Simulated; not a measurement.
# LiNbP3 (element-swapped structure, charge -1): how the settings move a single-point run

Question: which choices in the input matter for LiNbP3 (element-swapped structure, charge -1)?

Program: an electronic-structure code. Level of theory: reference: DFT PBE, plane waves, PAW, scalar-relativistic, no spin polarisation. These are calculated values, not measurements.

## (1) Starting point

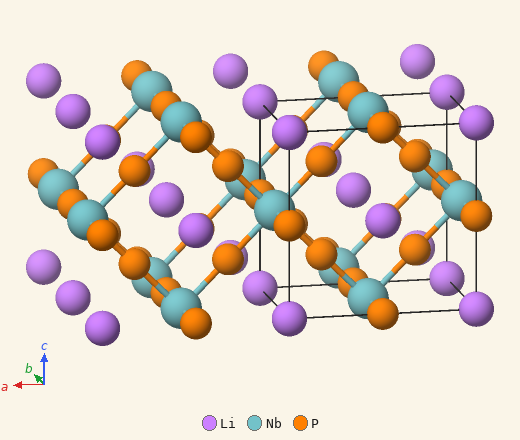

The starting structure, seen slightly off an axis (lithium purple, niobium teal, phosphorus orange). 2×2×1 cells are drawn. Atoms on the faces are drawn again on the opposite ones.

As a file:

```
CELL_PARAMETERS angstrom
4.24106 0.00000 4.24106
0.00000 4.24106 0.00000
4.24106 0.00000 -4.24106
ATOMIC_POSITIONS crystal
Li 0.00000 0.00000 0.00000
Li 0.50000 0.00000 0.50000
Nb 0.00000 0.50000 0.50000
Nb 0.50000 0.50000 0.00000
P 0.25000 0.50000 0.25000
P 0.75000 0.50000 0.75000
P 0.25000 0.50000 0.75000
P 0.75000 0.50000 0.25000
P 0.00000 0.00000 0.50000
P 0.50000 0.00000 0.00000
```

## (2) Reference

The input, input.yaml:

```yaml
crystal:
  lattice:
    - [4.24106249, 0.0, 4.24106249]
    - [0.0, 4.24106249, 0.0]
    - [4.24106249, 0.0, -4.24106249]
  atoms:
    - { symbol: Li, position: [0.0, 0.0, 0.0] }
    - { symbol: Li, position: [0.5, 0.0, 0.5] }
    - { symbol: Nb, position: [0.0, 0.5, 0.5] }
    - { symbol: Nb, position: [0.5, 0.5, 0.0] }
    - { symbol: P, position: [0.25, 0.5, 0.25] }
    - { symbol: P, position: [0.75, 0.5, 0.75] }
    - { symbol: P, position: [0.25, 0.5, 0.75] }
    - { symbol: P, position: [0.75, 0.5, 0.25] }
    - { symbol: P, position: [0.0, 0.0, 0.5] }
    - { symbol: P, position: [0.5, 0.0, 0.0] }
  symmetry: { tolerance: 0.0003 }
kpoints:
  mp_grid: { grid: [3, 4, 3], shift: [0, 0, 0] }
magnetization:
  spin_polarized: false
scf:
  occupations: { method: cold, width: 0.0281 }
hamiltonian:
  pseudopotentials: { kind: paw }
  xc: pbe
total_charge: -1
basis:
  ecutwfc: 420
output:
  forces: true
  stress: true
  eigenvalues: true
  write_density: true
  write_potential: true
  elf: true
  volumetric_format: npy
```

On the command line:

```sh
> dft run input.yaml --threads 1 --pin off --max-ram 2560MiB --backend cpu --events-out ev --progress --plain --runs-dir out
```

What it wrote (excerpt; [...] marks lines left out):

```text
Warning: RAYON_NUM_THREADS=1 ignored (pool sized by the plan → 1); use --threads N
[...]
Pseudopotentials: kind: paw
Pseudopotential: Li, paw, valence charge 3, recommended cutoff 420 eV (normal), Li.paw
Pseudopotential: Nb, paw, valence charge 13, recommended cutoff 420 eV (normal), Nb.paw
Pseudopotential: P, paw, valence charge 5, recommended cutoff 420 eV (normal), P.paw
Functional definition: PBE
[...]
Crystal: 10 atoms, lattice volume = 152.565 Å³
Basis set: ecut = 420 eV, 2995 PW (Γ), exchange–correlation on 90×60×90 points (8 copies of the dense FFT grid, shifted against one another)
Bands: 42, of which v1, the nominal top of the filled ones, is band 32 counted from 1 (31 counted from 0)
Symmetry: 32 space group operations
Space group: Pm-3m (ITA 221), of the structure as read, at distance tolerance 1.6e-3 Å
k-points: 9 of 36
[...]
SCF iter   1: F=—  HF=-14026.959033 eV  |F-HF|=—  |Δ(HF+E_count)|=         —  Δρ=3.36e-2  dr2=3.45e0  ethr=1.77e-3  ⟨swp⟩=11.2  Hψ=2141  notcnv=0  defer=2
[...]
SCF iter   8: F=-14026.083036 eV  HF=-14026.083036 eV  |F-HF|=3.44e-9  |Δ(HF+E_count)|=  6.73e-10  S|Δr|=    0.00e0  Δρ=1.69e-6  dr2=7.53e-9  ethr=1.59e-10  ⟨swp⟩=9.2  Hψ=2141  notcnv=0
[...]
SCF converged after 8 iterations
Stability not checked: this state was not tested for a lower state beside it, because cold or Methfessel-Paxton smearing, or corrected tetrahedra, fill the levels in a way that the test cannot read (fill_not_monotonic; see scf.lower_state_search)
Free energy (F): -14026.083036 eV
[...]
E sigma→0 (E₀):  -14026.082414 eV
Entropy (-TS):   -0.001867 eV (-0.187 meV/atom)
Fermi energy:    11.274006 eV
[...]
--- Forces (eV/Å), atoms counted from 1 ---
  atom   1  Li     0.00000000     0.00000000    -0.00000000
  atom   2  Li     0.00000000     0.00000000     0.00000000
  atom   3  Nb     0.00000000     0.00000000     0.00000000
  atom   4  Nb     0.00000000     0.00000000     0.00000000
  atom   5  P      0.00000000     0.00000000     0.00000000
  atom   6  P      0.00000000     0.00000000     0.00000000
  atom   7  P      0.00000000     0.00000000     0.00000000
  atom   8  P      0.00000000     0.00000000     0.00000000
[...]
--- Stress (GPa, compression-positive) ---
       57.702903       0.000000      -0.000000
       -0.000000      55.421810       0.000000
       -0.000000      -0.000000      57.702903
  P = ⅓ Tr σ = 56.9425 GPa (569.425 kbar)
--- Band table (eV; the first three rows and the last of 9) ---
[...]
```

It took 7.3 s on 1 thread of Intel Xeon Platinum 8259CL at 2.50GHz (Skylake/Cascade Lake), shared host; peak memory 0.47 GiB.

## (3) Changing settings: symmetry.detect false, scf.algorithm direct_min, ecutwfc 58.8 Ry, tolerance left out

Changes to input.yaml since step 2:

```diff
@@ -16,3 +16,3 @@
     - { symbol: P, position: [0.5, 0.0, 0.0] }
-  symmetry: { tolerance: 0.0003 }
+  symmetry: { detect: false }
 kpoints:
@@ -23,2 +23,3 @@
   occupations: { method: cold, width: 0.0281 }
+  algorithm: direct_min
 hamiltonian:
@@ -28,3 +29,3 @@
 basis:
-  ecutwfc: 420
+  ecutwfc: "58.8 Ry"
 output:
```

On the command line:

```sh
> dft run input.yaml --threads 1 --pin off --max-ram 2560MiB --backend cpu --events-out ev --progress --plain --runs-dir out
```

What it wrote (excerpt; [...] marks lines left out):

```text
Warning: RAYON_NUM_THREADS=1 ignored (pool sized by the plan → 1); use --threads N
[...]
[... 5 set-up lines as earlier in the session ...]
[...]
Crystal: 10 atoms, lattice volume = 152.565 Å³
Basis set: ecut = 800.0147556320471 eV, 7819 PW (Γ), exchange–correlation on 120×80×120 points (8 copies of the dense FFT grid, shifted against one another)
Bands: 42, of which v1, the nominal top of the filled ones, is band 32 counted from 1 (31 counted from 0)
Symmetry: 1 space group operations
k-points: 19 of 36 (time reversal used)
[...]
Free energy (F): -14026.089618 eV
[...]
E sigma→0 (E₀):  -14026.088996 eV
Entropy (-TS):   -0.001865 eV (-0.186 meV/atom)
Fermi energy:    11.273903 eV
[...]
--- Forces (eV/Å), atoms counted from 1 ---
  atom   1  Li     0.00000001    -0.00000000     0.00000001
  atom   2  Li    -0.00000001    -0.00000000    -0.00000000
  atom   3  Nb     0.00000002     0.00000001     0.00000001
  atom   4  Nb    -0.00000001    -0.00000001    -0.00000002
  atom   5  P     -0.00000000     0.00000000     0.00000009
  atom   6  P      0.00000000     0.00000000    -0.00000010
  atom   7  P      0.00000008     0.00000000    -0.00000001
  atom   8  P     -0.00000008     0.00000000     0.00000000
[...]
--- Stress (GPa, compression-positive) ---
       57.701281      -0.000000      -0.000000
       -0.000000      55.415843      -0.000000
       -0.000000      -0.000000      57.701213
  P = ⅓ Tr σ = 56.9394 GPa (569.394 kbar)
--- Band table (eV; the first three rows and the last of 19) ---
[...]
```

It took 2.1 min on 1 thread of Intel Xeon Platinum 8259CL at 2.50GHz (Skylake/Cascade Lake), shared host; peak memory 0.9 GiB.

Changing the use of symmetry, solver and cutoff moves the energy by -0.7 meV/atom. More plane waves (800.015 against 420 eV) lower the energy, so the reference carries about that much basis error. Cost: 10 SCF cycles against 8, 2.1 min against 7.3 s.

## (4) A run with other settings

Changes to input.yaml since step 2:

```diff
@@ -26,3 +26,3 @@
   xc: pbe
-total_charge: -1
+total_charge: -2
 basis:
@@ -33,5 +33 @@
   eigenvalues: true
-  write_density: true
-  write_potential: true
-  elf: true
-  volumetric_format: npy
```

On the command line:

```sh
> dft run input.yaml --threads 1 --pin off --max-ram 2560MiB --backend cpu --events-out ev --progress --plain --runs-dir out
```

What it wrote (excerpt; [...] marks lines left out):

```text
Warning: RAYON_NUM_THREADS=1 ignored (pool sized by the plan → 1); use --threads N
[...]
[... 5 set-up lines as earlier in the session ...]
[...]
Crystal: 10 atoms, lattice volume = 152.565 Å³
Basis set: ecut = 420 eV, 2995 PW (Γ), exchange–correlation on 90×60×90 points (8 copies of the dense FFT grid, shifted against one another)
Bands: 42, of which v1, the nominal top of the filled ones, is band 32 counted from 1 (31 counted from 0)
[... 2 set-up lines as earlier in the session ...]
k-points: 9 of 36
[...]
Fermi energy:    11.403354 eV
Step filling:    the computed levels leave a gap of 0.0017 eV = 0.1 smearing widths at the electron count; against every level under it full and every level over it empty, smearing changes F+E_penalty+E_count by -2.883 meV and its σ→0 estimate by -1.900 meV
[...]
--- Forces (eV/Å), atoms counted from 1 ---
  atom   1  Li    -0.00000000     0.00000000     0.00000000
  atom   2  Li     0.00000000     0.00000000     0.00000000
  atom   3  Nb     0.00000000     0.00000000    -0.00000000
  atom   4  Nb     0.00000000     0.00000000    -0.00000000
  atom   5  P      0.00000000     0.00000000     0.00000000
  atom   6  P      0.00000000    -0.00000000     0.00000000
  atom   7  P      0.00000000     0.00000000     0.00000000
  atom   8  P      0.00000000     0.00000000     0.00000000
[...]
--- Stress (GPa, compression-positive) ---
       53.676197      -0.000000      -0.000000
       -0.000000      54.391113       0.000000
       -0.000000       0.000000      53.676197
  P = ⅓ Tr σ = 53.9145 GPa (539.145 kbar)
--- Band table (eV; the first three rows and the last of 9) ---
[...]
```

Run time: 6.8 s. Hardware: 1 thread of Intel Xeon Platinum 8259CL at 2.50GHz (Skylake/Cascade Lake), shared host; peak memory 0.46 GiB.

## (5) A look at that input

The program finished normally. Convergence says nothing about whether the input makes sense.

The suspect setting: total_charge is -2. The net charge is not the one intended, so the run treats another number of electrons.

To undo it: set total_charge to -1.

After a change of charge the difference of the totals has no physical meaning; the pressure goes from 56.9 to 53.9 GPa. A charged periodic cell is neutralised by a uniform background, so its energy and pressure also depend on the cell's size.

## (6) Changing settings: xc revpbe

Changes to input.yaml since step 2:

```diff
@@ -25,3 +25,3 @@
   pseudopotentials: { kind: paw }
-  xc: pbe
+  xc: revpbe
 total_charge: -1
@@ -33,5 +33 @@
   eigenvalues: true
-  write_density: true
-  write_potential: true
-  elf: true
-  volumetric_format: npy
```

On the command line:

```sh
> dft run input.yaml --threads 1 --pin off --max-ram 2560MiB --backend cpu --events-out ev --progress --plain --runs-dir out
```

What it wrote (excerpt; [...] marks lines left out):

```text
Warning: RAYON_NUM_THREADS=1 ignored (pool sized by the plan → 1); use --threads N
[...]
[... 4 set-up lines as earlier in the session ...]
Functional definition: revPBE
[...]
Crystal: 10 atoms, lattice volume = 152.565 Å³
Basis set: ecut = 420 eV, 2995 PW (Γ), exchange–correlation on 90×60×90 points (8 copies of the dense FFT grid, shifted against one another)
Bands: 42, of which v1, the nominal top of the filled ones, is band 32 counted from 1 (31 counted from 0)
[... 2 set-up lines as earlier in the session ...]
k-points: 9 of 36
[...]
Free energy (F): -14050.465616 eV
[...]
E sigma→0 (E₀):  -14050.465006 eV
Entropy (-TS):   -0.001831 eV (-0.183 meV/atom)
Fermi energy:    11.339659 eV
[...]
--- Forces (eV/Å), atoms counted from 1 ---
  atom   1  Li     0.00000000    -0.00000000    -0.00000000
  atom   2  Li     0.00000000     0.00000000     0.00000000
  atom   3  Nb     0.00000000     0.00000000     0.00000000
  atom   4  Nb     0.00000000     0.00000000    -0.00000000
  atom   5  P      0.00000000     0.00000000    -0.00000000
  atom   6  P      0.00000000     0.00000000    -0.00000000
  atom   7  P      0.00000000     0.00000000     0.00000000
  atom   8  P      0.00000000     0.00000000     0.00000000
[...]
--- Stress (GPa, compression-positive) ---
       59.292541      -0.000000      -0.000000
        0.000000      57.040861       0.000000
        0.000000       0.000000      59.292541
  P = ⅓ Tr σ = 58.5420 GPa (585.420 kbar)
--- Band table (eV; the first three rows and the last of 9) ---
[...]
```

Run time: 5.8 s. Hardware: 1 thread of Intel Xeon Platinum 8259CL at 2.50GHz (Skylake/Cascade Lake), shared host; peak memory 0.47 GiB.

Total energies don't compare across a change of functional; the pressure goes from 56.9 to 58.5 GPa. At this fixed cell a higher pressure means that this functional prefers a larger volume than the reference.

## (7) Changed: hubbard.sites [{species: Nb, l: d, u_eff: 4.0}], hubbard.double_counting fll

Changes to input.yaml since step 2:

```diff
@@ -26,2 +26,3 @@
   xc: pbe
+  hubbard: { sites: [{ species: Nb, l: d, u_eff: 4.0 }], double_counting: fll }
 total_charge: -1
@@ -33,5 +34 @@
   eigenvalues: true
-  write_density: true
-  write_potential: true
-  elf: true
-  volumetric_format: npy
```

On the command line:

```sh
> dft run input.yaml --threads 1 --pin off --max-ram 2560MiB --backend cpu --events-out ev --progress --plain --runs-dir out
```

What it wrote (excerpt; [...] marks lines left out):

```text
Warning: RAYON_NUM_THREADS=1 ignored (pool sized by the plan → 1); use --threads N
Li: projections on atomic orbitals take those of the free atom 1s2 2s1, of charge +0.00 (hamiltonian.pseudopotentials.projection_atoms); the dataset's partial waves leave at most 8.9e-11 of an orbital's norm unspanned inside its sphere
Nb: projections on atomic orbitals take those of the free atom [Ar 3d10] 4s2 4p6 4d4 5s1, of charge +0.00 (hamiltonian.pseudopotentials.projection_atoms); the dataset's partial waves leave at most 4.9e-6 of an orbital's norm unspanned inside its sphere
P: projections on atomic orbitals take those of the free atom [Ne] 3s2 3p3, of charge +0.00 (hamiltonian.pseudopotentials.projection_atoms); the dataset's partial waves leave at most 1.0e-7 of an orbital's norm unspanned inside its sphere
[...]
[... 1 set-up line as earlier in the session ...]
[...]
Free energy (F): -14016.158181 eV
[...]
E sigma→0 (E₀):  -14016.157419 eV
Entropy (-TS):   -0.002284 eV (-0.228 meV/atom)
Fermi energy:    11.261983 eV
[...]
--- Forces (eV/Å), atoms counted from 1 ---
  atom   1  Li     0.00000000     0.00000000    -0.00000000
  atom   2  Li     0.00000000     0.00000000     0.00000000
  atom   3  Nb     0.00000000     0.00000000     0.00000000
  atom   4  Nb     0.00000000     0.00000000     0.00000000
  atom   5  P     -0.00000000     0.00000000    -0.00000000
  atom   6  P      0.00000000     0.00000000    -0.00000000
  atom   7  P      0.00000000     0.00000000    -0.00000000
  atom   8  P      0.00000000     0.00000000     0.00000000
[...]
--- Stress (GPa, compression-positive) ---
       57.124189       0.000000      -0.000000
       -0.000000      54.448751       0.000000
        0.000000      -0.000000      57.124189
  P = ⅓ Tr σ = 56.2324 GPa (562.324 kbar)
--- Band table (eV; the first three rows and the last of 9) ---
[...]
Occupation matrices written to <dir>
```

Wall time 11 s (1 thread of Intel Xeon Platinum 8259CL at 2.50GHz (Skylake/Cascade Lake), shared host); peak memory 0.49 GiB.

Changing the Hubbard U moves the energy by +992.5 meV/atom, and the pressure goes from 56.9 to 56.2 GPa. The U term adds an energy of its own, so the shift says nothing about which run is better.

## (8) Side by side

| run | ending | energy change | pressure (GPa) | gap (eV) | force (eV/Å) | cycles | time |
| --- | --- | --- | --- | --- | --- | --- | --- |
| reference | converged | 0 | 56.9 | 0.00 | 0.00 | 8 | 7.3 s |
| 1: symmetry.detect false, scf.algorithm direct_min, ecutwfc 58.8 Ry, tolerance left out | converged | -0.7 meV/atom | 56.9 | 0.00 | 0.00 | 10 | 2.1 min |
| 2: total_charge -2 | converged | not comparable | 53.9 | 0.00 | 0.00 | 8 | 6.8 s |
| 3: xc revpbe | converged | not comparable | 58.5 | 0.00 | 0.00 | 8 | 5.8 s |
| 4: hubbard.sites [{species: Nb, l: d, u_eff: 4.0}], hubbard.double_counting fll | converged | +992.5 meV/atom (U changed: no physical gain or loss) | 56.2 | 0.00 | 0.00 | 11 | 11 s |

Times don't compare one to one where runs were asked for different outputs or read a saved state (see the inputs); cycles may leave out searches for a lower state.

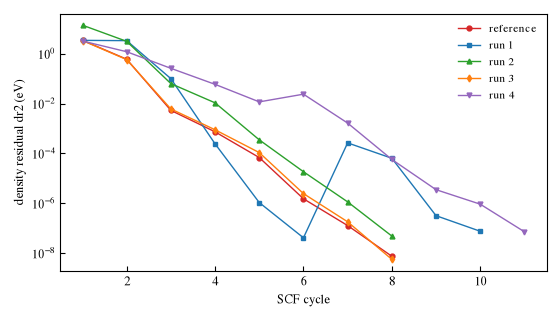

Residual by cycle in the longest SCF loop of each run; runs are numbered as in the table.

**Reading.** «symmetry.detect false, scf.algorithm direct_min, ecutwfc 58.8 Ry, tolerance left out» moves the energy by -0.7 meV/atom. A changed U is a change of model: its shifts are not errors of convergence. The structure is not at rest: the sound run finds 57 GPa, so these are no properties of the relaxed crystal. 

The reference has limits of its own: it is run without spin, though an odd electron count or open d shells could carry moments; its mesh is coarse for a cell with so small a gap or none; the charged cell sits in a uniform background, which enters energy and pressure; the structure is made up and not relaxed.
